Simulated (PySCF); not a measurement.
## Energy and gradient calculation, with input and output: C₄H₇B

C₄H₇B, SMILES C#CCBC, computed with r2SCAN/3-21G, RKS (PySCF 2.14.0).

The geometry comes from this level: GFN2-xTB. Figures and captions count atoms from 1; the log counts them from 0 in places.

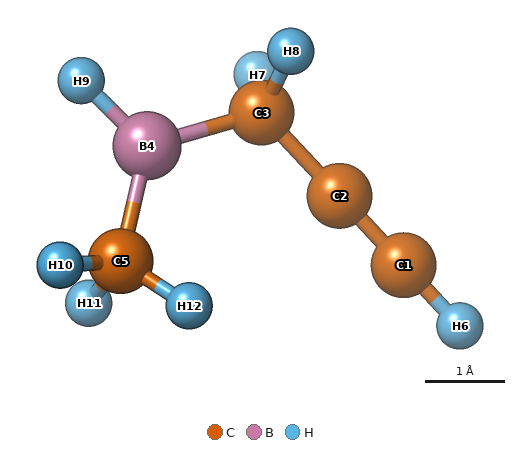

*The input geometry (ball-and-stick view, seen at a tilt; atoms are numbered from 1 in the order of the input).*

Input (input.py)
```python
# C#CCBC
import pyscf.grad
from pyscf import gto, dft

system = gto.M(
    atom='''
C       -0.050900       2.004970       1.420050
C       -0.050270       0.817590       1.269920
C       -0.037160      -0.616230       1.074930
B       -0.000420      -1.123390      -0.422740
C        0.095100      -0.133470      -1.633330
H       -0.062230       3.044910       1.556470
H       -0.904200      -1.044020       1.590920
H        0.837840      -1.024900       1.595050
H       -0.066440      -2.281160      -0.604230
H        0.642140      -0.537470      -2.482750
H       -0.918820       0.057650      -1.990710
H        0.515370       0.835530      -1.373570
''',
    max_memory=1860,
    charge=0,
    basis='3-21g',
    verbose=3,
)

mf = dft.RKS(system)
mf.xc = 'r2scan'
mf.grids.level = 5
mf.conv_tol = 1e-10
mf.kernel()
if not mf.converged:
    mf = mf.newton().run(mf.mo_coeff, mf.mo_occ)

e_final = mf.e_tot
print('E(%s) = %.9f' % ('R2SCAN', e_final))
grad = mf.Gradients().kernel()
mf.analyze()
```

Hardware: 1 thread of Arm Neoverse V2, 24 GiB of memory available, shared host.

Run as:
```bash
OMP_NUM_THREADS=1 python input.py
```

What the program printed
```
converged SCF energy = -180.298811469406
E(R2SCAN) = -180.298811469
--------------- RKS gradients ---------------
         x                y                z
0 C     0.0006080493    -0.0235923576    -0.0022321357
1 C    -0.0010590491     0.0231998110     0.0043909429
2 C     0.0018101955    -0.0014829097     0.0009961115
3 B    -0.0015836038    -0.0173363981     0.0029859539
4 C    -0.0064016927     0.0057338993    -0.0056711361
5 H    -0.0000473886    -0.0117337485    -0.0015355109
6 H     0.0048685180     0.0068439626    -0.0028312877
7 H    -0.0056700292     0.0068219714    -0.0032435331
8 H     0.0010749609     0.0154307953     0.0013725778
9 H    -0.0027697951     0.0048563640     0.0066401734
10 H     0.0108194593    -0.0015785957     0.0033449561
11 H    -0.0016413994    -0.0071743674    -0.0042033248
----------------------------------------------
**** MO energy ****
MO #1   energy= -9.99545964511393  occ= 2
MO #2   energy= -9.98675126298538  occ= 2
MO #3   energy= -9.96917262664347  occ= 2
MO #4   energy= -9.95650082091785  occ= 2
MO #5   energy= -6.59973152737213  occ= 2
MO #6   energy= -0.750941340858977 occ= 2
MO #7   energy= -0.676908116577978 occ= 2
MO #8   energy= -0.659726292059493 occ= 2
MO #9   energy= -0.498834932580098 occ= 2
MO #10  energy= -0.451427229788437 occ= 2
MO #11  energy= -0.42197928028442  occ= 2
MO #12  energy= -0.410868959114695 occ= 2
MO #13  energy= -0.381038275860802 occ= 2
MO #14  energy= -0.366317686992354 occ= 2
MO #15  energy= -0.30983363653875  occ= 2
MO #16  energy= -0.294455569198391 occ= 2
MO #17  energy= -0.239966512406786 occ= 2
MO #18  energy= -0.232082407532778 occ= 2
MO #19  energy= -0.050984073892077 occ= 0
MO #20  energy= 0.0479859531255373 occ= 0
MO #21  energy= 0.0547297620081171 occ= 0
MO #22  energy= 0.129503342127084  occ= 0
MO #23  energy= 0.14622059468291   occ= 0
MO #24  energy= 0.162284674998219  occ= 0
MO #25  energy= 0.176316975699006  occ= 0
MO #26  energy= 0.188221343503611  occ= 0
MO #27  energy= 0.19277740136563   occ= 0
MO #28  energy= 0.212684010292813  occ= 0
MO #29  energy= 0.255087682739287  occ= 0
MO #30  energy= 0.3004482745139    occ= 0
MO #31  energy= 0.35076475818869   occ= 0
MO #32  energy= 0.476038188124892  occ= 0
MO #33  energy= 0.511918720018989  occ= 0
MO #34  energy= 0.541733861029621  occ= 0
MO #35  energy= 0.57656986643262   occ= 0
MO #36  energy= 0.701018109099577  occ= 0
MO #37  energy= 0.734098294280886  occ= 0
MO #38  energy= 0.760727878527322  occ= 0
MO #39  energy= 0.795614629195889  occ= 0
MO #40  energy= 0.818557622849703  occ= 0
MO #41  energy= 0.854126517679112  occ= 0
MO #42  energy= 0.862881637606193  occ= 0
MO #43  energy= 0.892178628317049  occ= 0
MO #44  energy= 0.951340034444904  occ= 0
MO #45  energy= 0.991108343239765  occ= 0
MO #46  energy= 1.03352884460744   occ= 0
MO #47  energy= 1.05504579076234   occ= 0
MO #48  energy= 1.07967015752187   occ= 0
MO #49  energy= 1.09107497523065   occ= 0
MO #50  energy= 1.10291514523829   occ= 0
MO #51  energy= 1.11783205314632   occ= 0
MO #52  energy= 1.13320307387474   occ= 0
MO #53  energy= 1.18651228646602   occ= 0
MO #54  energy= 1.20667049604777   occ= 0
MO #55  energy= 1.27680132450013   occ= 0
MO #56  energy= 1.52094316160825   occ= 0
MO #57  energy= 1.89503516686775   occ= 0
MO #58  energy= 2.12200023502454   occ= 0
MO #59  energy= 2.34597079087756   occ= 0
 ** Mulliken atomic charges  **
charge of    0C =     -0.23494
charge of    1C =     -0.02935
charge of    2C =     -0.29972
charge of    3B =      0.17104
charge of    4C =     -0.42795
charge of    5H =      0.15607
charge of    6H =      0.14543
charge of    7H =      0.14966
charge of    8H =     -0.00702
charge of    9H =      0.11739
charge of   10H =      0.13868
charge of   11H =      0.12072
Dipole moment(X, Y, Z, Debye): -0.08644, -0.41106, -0.24354
```

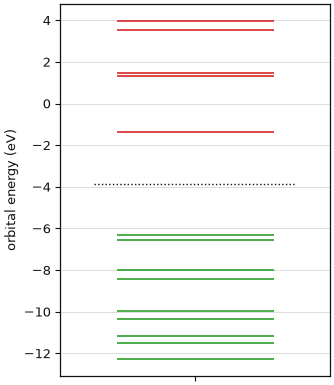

*Orbital energies near the frontier; the dotted line parts filled from empty levels, and levels within 0.02 eV of each other stand side by side.*

Highest filled −6.32 eV, lowest empty −1.39 eV, 4.93 eV apart.

Key numbers

| quantity | value |
| --- | --- |
| outcome | converged |
| total energy | −180.298811 hartree |
| basis functions | 59 |
| largest force | 1.219 eV/Å |
| HOMO | −6.32 eV |
| LUMO | −1.39 eV |
| dipole moment | 0.49 D |
| wall time | 32 s |
| peak memory | 0.61 GiB |
